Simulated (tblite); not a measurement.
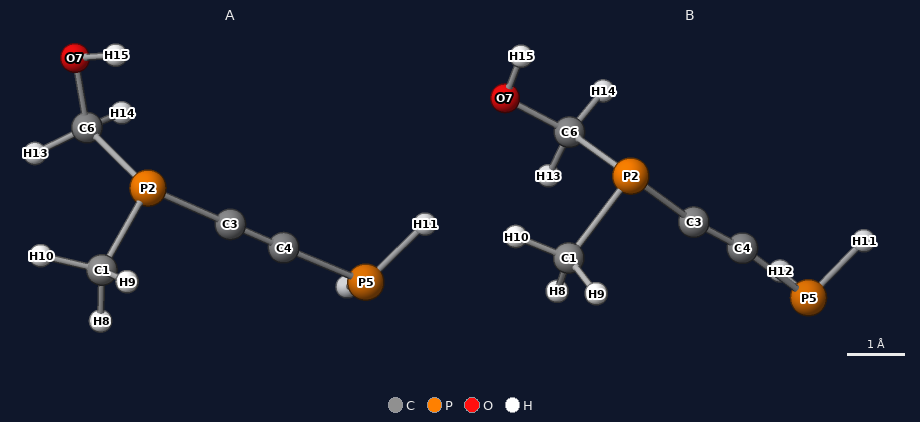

Two geometries of C4H8OP2, drawn at one scale. One is the start of a relaxation, the other its converged end. Style: ball-and-stick. Shown at a tilt.

All numbers below come from GFN2-xTB geometry optimisation, gas phase in tblite. 

**Which one is relaxed?**

Structure B is the relaxed one. The energy falls by 162.0 kJ/mol in 119 geometry steps. The atom that moves furthest after the best rigid fit is H13 (1.07 Å). Largest moves by element: H 1.07 Å, O 0.88 Å, P 0.57 Å, C 0.41 Å. Among the contacts that change: P5–H12 1.477 → 1.401 Å, C4–P5 1.827 → 1.760 Å, P5–H11 1.464 → 1.400 Å, P2–C3 1.824 → 1.764 Å. Bond angles that change, for instance: C1–P2–C6 115.9° → 97.5°, C3–P2–C6 113.4° → 96.2°, C4–P5–H12 109.7° → 95.0°. Among other motions, groups turn about C6–O7 by about 40°. Cost: 0.84 s on 1 thread of Intel(R) Xeon(R) Platinum 8375C CPU @ 2.90GHz, with other jobs on the host.
